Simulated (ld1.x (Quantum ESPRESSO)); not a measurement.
**Run report: Te, pseudopotential generation**

System: tellurium (Te, Z = 52), core [Ar] 3d10, reference valence 4s2 4p6 4d10 5s1 5p5, valence charge 24.
Method: ultrasoft potential, revPBE, fully relativistic, made with ld1.x (Quantum ESPRESSO) 7.5.

## Input
```
 &input
   title='Te', zed=52., rel=2, dft='REVPBE', iswitch=3,
   config='[Kr] 4d10 5s1 5p5', rel_dist='average',
   nld=5, rlderiv=1.55, eminld=-14.0, emaxld=5.0, deld=0.04
 /
 &inputp
   pseudotype=3, tm=.true., lloc=-1, rcloc=1.00,
   nlcc=.true., rcore=0.80,
   file_pseudopw='Te.UPF', file_wfcaegen='ae.wfc', file_wfcncgen='nc.wfc', file_beta='beta', file_chi='chi', file_wfcusgen='us.wfc'
 /
6
4S  1  0   2.00   0.00  1.00  1.25  0.0
5S  2  0   1.00   0.00  1.00  1.25  0.0
4P  2  1   6.00   0.00  0.78  0.82  0.0
5P  3  1   5.00   0.00  0.78  0.82  0.0
4D  3  2  10.00   0.00  1.25  1.40  0.0
4D  3  2   0.00  -1.85  1.25  1.40  0.0
 &test
   configts(1)='4s2 4p6 4d10 5s1 5p5'
 /
```

Hardware: 1 CPU thread, shared host.

Command:
```bash
ld1.x < Te.in > Te.out
```

## Output
```
     Program LD1 v.7.5
     --------------------------- All-electron run ----------------------------

     Te
     dirac relativistic calculation

     atomic number is 52.00
     dft =REVPBE   lsd =0 sic =0 latt =0  beta=0.20 tr2=1.0E-14
     Exchange-correlation= REVPBE
                           (   1   4   4   4   0   0   0)
     mesh =1245 r(mesh) =  99.36066 a.u. xmin = -7.00 dx = 0.01250
     1 Ry =  13.60569312 eV, c = 137.03599908

     n l j   nl                  e(Ry)          e(Ha)          e(eV)
     Spin orbit split results
     1 0 0.5 1S 1( 2.00)     -2323.2523     -1161.6262    -31609.4584
     2 0 0.5 2S 1( 2.00)      -356.2396      -178.1198     -4846.8864
     2 1 0.5 2P 1( 2.00)      -333.7347      -166.8673     -4540.6913
     2 1 1.5 2P 1( 4.00)      -313.5617      -156.7809     -4266.2245
     3 0 0.5 3S 1( 2.00)       -70.9816       -35.4908      -965.7541
     3 1 0.5 3P 1( 2.00)       -61.7360       -30.8680      -839.9616
     3 1 1.5 3P 1( 4.00)       -57.9757       -28.9878      -788.7992
     4 0 0.5 4S 1( 2.00)       -12.1756        -6.0878      -165.6574
     4 1 0.5 4P 1( 2.00)        -8.9991        -4.4995      -122.4389
     4 1 1.5 4P 1( 4.00)        -8.2860        -4.1430      -112.7373
     3 2 1.5 3D 1( 4.00)       -41.6861       -20.8431      -567.1685
     3 2 2.5 3D 1( 6.00)       -40.8999       -20.4499      -556.4711
     4 2 1.5 4D 1( 4.00)        -3.2195        -1.6097       -43.8032
     4 2 2.5 4D 1( 6.00)        -3.1114        -1.5557       -42.3329
     5 0 0.5 5S 1( 1.00)        -1.1593        -0.5797       -15.7732
     5 1 0.5 5P 1( 1.67)        -0.5169        -0.2585        -7.0334
     5 1 1.5 5P 1( 3.33)        -0.4562        -0.2281        -6.2074
     Averaged results
     1 0     1S 1( 2.00)     -2323.2523     -1161.6262    -31609.4584
     2 0     2S 1( 2.00)      -356.2396      -178.1198     -4846.8864
     2 1     2P 1( 6.00)      -320.2860      -160.1430     -4357.7134
     3 0     3S 1( 2.00)       -70.9816       -35.4908      -965.7541
     3 1     3P 1( 6.00)       -59.2291       -29.6146      -805.8533
     4 0     4S 1( 2.00)       -12.1756        -6.0878      -165.6574
     4 1     4P 1( 6.00)        -8.5237        -4.2619      -115.9712
     3 2     3D 1(10.00)       -41.2144       -20.6072      -560.7500
     4 2     4D 1(10.00)        -3.1546        -1.5773       -42.9210
     5 0     5S 1( 1.00)        -1.1593        -0.5797       -15.7732
     5 1     5P 1( 5.00)        -0.4765        -0.2382        -6.4827

     final scf error:  6.8E-15 reached in  27 iterations

     Etot =  -13593.424238 Ry,   -6796.712119 Ha, -184947.958676 eV

     Ekin =   14376.335008 Ry,    7188.167504 Ha,  195600.002357 eV
     Encl =  -33016.925976 Ry,  -16508.462988 Ha, -449218.162699 eV
     Eh   =    5399.676711 Ry,    2699.838356 Ha,   73466.344299 eV
     Exc  =    -352.509982 Ry,    -176.254991 Ha,   -4796.142632 eV

     normalization and overlap integrals

     s(1S/1S) =  1.000000  <r> =   0.0278  <r2> =    0.0010  r(max) =   0.0178
     s(2S/2S) =  1.000000  <r> =   0.1194  <r2> =    0.0169  r(max) =   0.1014
     s(2P/2P) =  1.000000  <r> =   0.1008  <r2> =    0.0125  r(max) =   0.0780
     s(2P/2P) =  1.000000  <r> =   0.1064  <r2> =    0.0138  r(max) =   0.0830
     s(3S/3S) =  1.000000  <r> =   0.3218  <r2> =    0.1185  r(max) =   0.2934
     s(3P/3P) =  1.000000  <r> =   0.3122  <r2> =    0.1133  r(max) =   0.2791
     s(3P/3P) =  1.000000  <r> =   0.3236  <r2> =    0.1215  r(max) =   0.2897
     s(4S/4S) =  1.000000  <r> =   0.7646  <r2> =    0.6608  r(max) =   0.7038
     s(4P/4P) =  1.000000  <r> =   0.8014  <r2> =    0.7325  r(max) =   0.7216
     s(4P/4P) =  1.000000  <r> =   0.8299  <r2> =    0.7854  r(max) =   0.7492
     s(3D/3D) =  1.000000  <r> =   0.2946  <r2> =    0.1029  r(max) =   0.2372
     s(3D/3D) =  1.000000  <r> =   0.2983  <r2> =    0.1053  r(max) =   0.2402
     s(4D/4D) =  1.000000  <r> =   0.9626  <r2> =    1.0887  r(max) =   0.8076
     s(4D/4D) =  1.000000  <r> =   0.9746  <r2> =    1.1165  r(max) =   0.8177
     s(5S/5S) =  1.000000  <r> =   2.0704  <r2> =    4.8642  r(max) =   1.7972
     s(5P/5P) =  1.000000  <r> =   2.5365  <r2> =    7.4348  r(max) =   2.0881
     s(5P/5P) =  1.000000  <r> =   2.6597  <r2> =    8.1888  r(max) =   2.1952

     ------------------------ End of All-electron run ------------------------

     --------------------- Generating US pseudopotential ---------------------

      Generating local potential from pseudized AE potential:
      Matching radius rcloc =   1.0000

      Local pseudo, rcloc= 0.999 Estimated cut-off energy=    24.90 Ry

      Computing core charge for nlcc:

       r > 0.81 : true rho core
       r < 0.81 : rho core = a sin(br)/r    a=   1.96  b=   3.55

      Integrated core pseudo-charge :   0.51

     Fully relativistic calculation: |psi|^2

     Wfc 4S LC norm =  0.99935780 SC norm =  0.00064187 missing  0.00000033

     Wfc 5S LC norm =  0.99989845 SC norm =  0.00009397 missing  0.00000758

     Wfc 4P LC norm =  0.99941953 SC norm =  0.00058018 missing  0.00000029

     Wfc 4P LC norm =  0.99945168 SC norm =  0.00054723 missing  0.00000109

     Wfc 5P LC norm =  0.99993332 SC norm =  0.00006508 missing  0.00000161

     Wfc 5P LC norm =  0.99993941 SC norm =  0.00004992 missing  0.00001066

     Wfc 4D LC norm =  0.99959373 SC norm =  0.00040602 missing  0.00000025

     Wfc 4D LC norm =  0.99960226 SC norm =  0.00039252 missing  0.00000522

      Wfc   4S  rcut= 0.999  Using Troullier-Martins method
      Wfc-us  4S rcutus= 1.251  Estimated cut-off energy=    35.62 Ry

      Wfc   5S  rcut= 0.999  Using Troullier-Martins method
      Wfc-us  5S rcutus= 1.251  Estimated cut-off energy=    72.11 Ry

      Wfc   4P  rcut= 0.778  Using Troullier-Martins method
      Wfc-us  4P rcutus= 0.818  Estimated cut-off energy=   116.19 Ry

      Wfc   4P  rcut= 0.778  Using Troullier-Martins method
      Wfc-us  4P rcutus= 0.818  Estimated cut-off energy=   115.10 Ry

      Wfc   5P  rcut= 0.778  Using Troullier-Martins method
      Wfc-us  5P rcutus= 0.818  Estimated cut-off energy=   136.31 Ry

      Wfc   5P  rcut= 0.778  Using Troullier-Martins method
      Wfc-us  5P rcutus= 0.818  Estimated cut-off energy=   131.67 Ry

      Wfc   4D  rcut= 1.251  Using Troullier-Martins method
      Wfc-us  4D rcutus= 1.417  Estimated cut-off energy=    59.55 Ry

      Wfc   4D  rcut= 1.251  Using Troullier-Martins method
      Wfc-us  4D rcutus= 1.417  Estimated cut-off energy=    59.45 Ry

      Wfc   4D  rcut= 1.251  Using Troullier-Martins method
      Wfc-us  4D rcutus= 1.417  Estimated cut-off energy=    75.52 Ry

      Wfc   4D  rcut= 1.251  Using Troullier-Martins method
      Wfc-us  4D rcutus= 1.417  Estimated cut-off energy=    72.81 Ry

     ------------------- End of pseudopotential generation -------------------

     --------------------------- All-electron run ----------------------------

     Te
     dirac relativistic calculation

     atomic number is 52.00
     dft =REVPBE   lsd =0 sic =0 latt =0  beta=0.20 tr2=1.0E-14
     Exchange-correlation= REVPBE
                           (   1   4   4   4   0   0   0)
     mesh =1245 r(mesh) =  99.36066 a.u. xmin = -7.00 dx = 0.01250
     1 Ry =  13.60569312 eV, c = 137.03599908

     n l j   nl                  e(Ry)          e(Ha)          e(eV)
     Spin orbit split results
     1 0 0.5 1S 1( 2.00)     -2323.2523     -1161.6262    -31609.4584
     2 0 0.5 2S 1( 2.00)      -356.2396      -178.1198     -4846.8864
     2 1 0.5 2P 1( 2.00)      -333.7347      -166.8673     -4540.6913
     2 1 1.5 2P 1( 4.00)      -313.5617      -156.7809     -4266.2245
     3 0 0.5 3S 1( 2.00)       -70.9816       -35.4908      -965.7541
     3 1 0.5 3P 1( 2.00)       -61.7360       -30.8680      -839.9616
     3 1 1.5 3P 1( 4.00)       -57.9757       -28.9878      -788.7992
     4 0 0.5 4S 1( 2.00)       -12.1756        -6.0878      -165.6574
     4 1 0.5 4P 1( 2.00)        -8.9991        -4.4995      -122.4389
     4 1 1.5 4P 1( 4.00)        -8.2860        -4.1430      -112.7373
     3 2 1.5 3D 1( 4.00)       -41.6861       -20.8431      -567.1685
     3 2 2.5 3D 1( 6.00)       -40.8999       -20.4499      -556.4711
     4 2 1.5 4D 1( 4.00)        -3.2195        -1.6097       -43.8032
     4 2 2.5 4D 1( 6.00)        -3.1114        -1.5557       -42.3329
     5 0 0.5 5S 1( 1.00)        -1.1593        -0.5797       -15.7732
     5 1 0.5 5P 1( 1.67)        -0.5169        -0.2585        -7.0334
     5 1 1.5 5P 1( 3.33)        -0.4562        -0.2281        -6.2074
     Averaged results
     1 0     1S 1( 2.00)     -2323.2523     -1161.6262    -31609.4584
     2 0     2S 1( 2.00)      -356.2396      -178.1198     -4846.8864
     2 1     2P 1( 6.00)      -320.2860      -160.1430     -4357.7134
     3 0     3S 1( 2.00)       -70.9816       -35.4908      -965.7541
     3 1     3P 1( 6.00)       -59.2291       -29.6146      -805.8533
     4 0     4S 1( 2.00)       -12.1756        -6.0878      -165.6574
     4 1     4P 1( 6.00)        -8.5237        -4.2619      -115.9712
     3 2     3D 1(10.00)       -41.2144       -20.6072      -560.7500
     4 2     4D 1(10.00)        -3.1546        -1.5773       -42.9210
     5 0     5S 1( 1.00)        -1.1593        -0.5797       -15.7732
     5 1     5P 1( 5.00)        -0.4765        -0.2382        -6.4827

     final scf error:  6.8E-15 reached in  27 iterations

     Etot =  -13593.424238 Ry,   -6796.712119 Ha, -184947.958676 eV

     Ekin =   14376.335008 Ry,    7188.167504 Ha,  195600.002357 eV
     Encl =  -33016.925976 Ry,  -16508.462988 Ha, -449218.162699 eV
     Eh   =    5399.676711 Ry,    2699.838356 Ha,   73466.344299 eV
     Exc  =    -352.509982 Ry,    -176.254991 Ha,   -4796.142632 eV

     normalization and overlap integrals

     s(1S/1S) =  1.000000  <r> =   0.0278  <r2> =    0.0010  r(max) =   0.0178
     s(2S/2S) =  1.000000  <r> =   0.1194  <r2> =    0.0169  r(max) =   0.1014
     s(2P/2P) =  1.000000  <r> =   0.1008  <r2> =    0.0125  r(max) =   0.0780
     s(2P/2P) =  1.000000  <r> =   0.1064  <r2> =    0.0138  r(max) =   0.0830
     s(3S/3S) =  1.000000  <r> =   0.3218  <r2> =    0.1185  r(max) =   0.2934
     s(3P/3P) =  1.000000  <r> =   0.3122  <r2> =    0.1133  r(max) =   0.2791
     s(3P/3P) =  1.000000  <r> =   0.3236  <r2> =    0.1215  r(max) =   0.2897
     s(4S/4S) =  1.000000  <r> =   0.7646  <r2> =    0.6608  r(max) =   0.7038
     s(4P/4P) =  1.000000  <r> =   0.8014  <r2> =    0.7325  r(max) =   0.7216
     s(4P/4P) =  1.000000  <r> =   0.8299  <r2> =    0.7854  r(max) =   0.7492
     s(3D/3D) =  1.000000  <r> =   0.2946  <r2> =    0.1029  r(max) =   0.2372
     s(3D/3D) =  1.000000  <r> =   0.2983  <r2> =    0.1053  r(max) =   0.2402
     s(4D/4D) =  1.000000  <r> =   0.9626  <r2> =    1.0887  r(max) =   0.8076
     s(4D/4D) =  1.000000  <r> =   0.9746  <r2> =    1.1165  r(max) =   0.8177
     s(5S/5S) =  1.000000  <r> =   2.0704  <r2> =    4.8642  r(max) =   1.7972
     s(5P/5P) =  1.000000  <r> =   2.5365  <r2> =    7.4348  r(max) =   2.0881
     s(5P/5P) =  1.000000  <r> =   2.6597  <r2> =    8.1888  r(max) =   2.1952

     ------------------------ End of All-electron run ------------------------

     Computing logarithmic derivative in   1.55663

 %%%%%%%%%%%%%%%%%%%%%%%%%%%%%%%%%%%%%%%%%%%%%%%%%%%%%%%%%%%%%%%%%%%%%%%%%%%%%%
     Error in routine chargeps (1):
     negative rho
 %%%%%%%%%%%%%%%%%%%%%%%%%%%%%%%%%%%%%%%%%%%%%%%%%%%%%%%%%%%%%%%%%%%%%%%%%%%%%%

     stopping ...
```

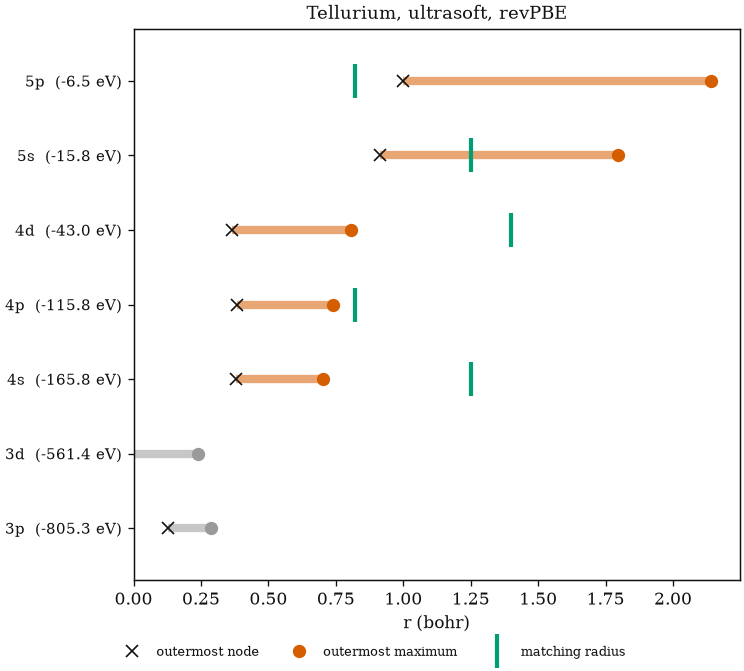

Outer shells of the all-electron reference atom: each bar runs from the outermost node (or the nucleus) to the outermost maximum of u(r); the tick is the radius chosen for the pseudo-wave. Shells without a tick have no pseudo-wave of their own. Levels, nodes and maxima are from ld1.x, scalar-relativistic.

- Radii against the shells: 4s: 1.25 bohr, outside the maximum; 4p: 0.82 bohr, outside the maximum; 4d: 1.40 bohr, outside the maximum; 5s: 1.25 bohr, between node and maximum; 5p: 0.82 bohr, inside the outermost node.

## What the run reported

```
 quantity                value
  outcome  ended with an error
wall time               0.65 s
```

## What went wrong

The generator stopped with the message “chargeps: negative rho”. In words: the spherical valence density built from the smooth waves and the augmentation charge turned negative at some radius.
